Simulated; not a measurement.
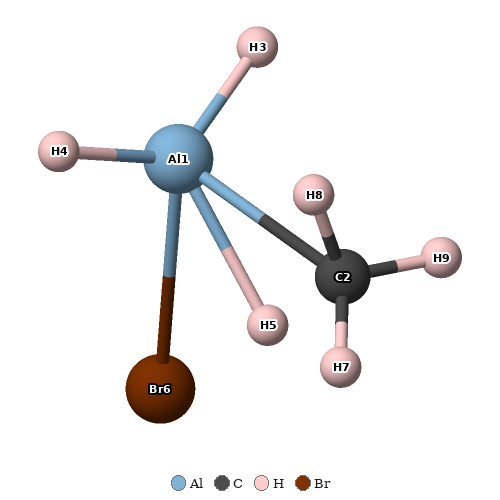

The system is the reacting system CH6AlBr (fragments CH₅Al + BrH where the first distance is long, AlBrH₂ + CH₄ where the second is long); the picture shows the reference structure. Coordinates scanned: (1) distance Al1–Br6 (bond that forms); (2) distance Al1–C2 (bond that breaks). Relaxed at each point: all other coordinates. The scan uses a 7 × 7 grid. Points are written as (first, second). Energies are in kJ/mol, from the lowest grid point. Energies and slopes of some neighbouring points disagree (a jump in structure or state, or too coarse a mesh). The reference is spin-restricted, so regions where a bond is pulled apart into radicals lie too high. Level of theory: RKS r2SCAN-D4/def2-SVP.

Its coordinates:

```csv
atom,x (Å),y (Å),z (Å)
Al,-1.2409,0.1835,0.0066
C,1.0431,0.2635,-0.1691
H,-1.7027,0.1815,-1.4955
H,-1.6423,1.1101,1.2111
H,0.3407,-0.8426,0.2968
Br,-0.7140,-2.4232,0.9151
H,1.8399,0.2390,0.5860
H,0.6665,1.3059,-0.1876
H,1.4097,-0.0177,-1.1634
```

Range: distance Al1–Br6 (bond that forms) from 2.169 to 3.969 Å; distance Al1–C2 (bond that breaks) from 1.773 to 3.573 Å.

Question: Predict the map.

Answer: The lowest grid point is at (2.361 Å, 2.857 Å). Some other grid points that lie below all their computed neighbours, which need not make them true minima: (3.602 Å, 1.965 Å) (168 kJ/mol higher). The highest grid point, (3.969 Å, 3.573 Å), lies 337 kJ/mol above the lowest.

```tsv
second ↓, first →	2.169	2.361	2.625	2.926	3.253	3.602	3.969
3.573	9	7	55	130	208	279	337
3.206	6	3	50	124	202	271	328
2.857	5	0	44	115	191	259	317
2.530	9	1	41	109	181	246	281
2.229	32	20	55	117	183	243	208
1.965	84	70	104	158	214	168	174
1.773	181	164	192	239	192	200	206
```

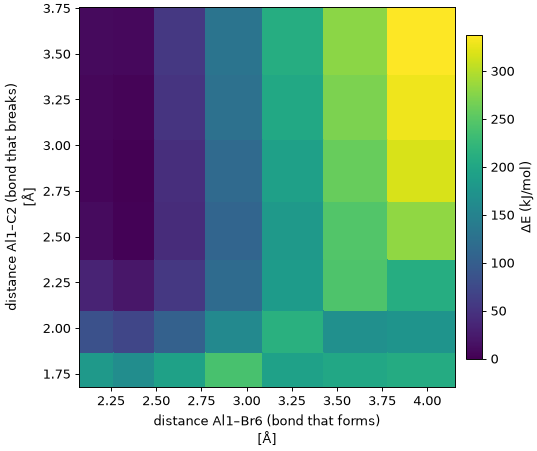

Drawn: one coloured cell a grid point.

Each point was launched as `dft run input.yaml --threads 1 --pin off --max-ram 2560MiB --backend cpu --events-out ev --progress --plain --runs-dir out`. The whole map (49 points run) took 28 min on 1 thread of Arm Neoverse V1 (shared host).
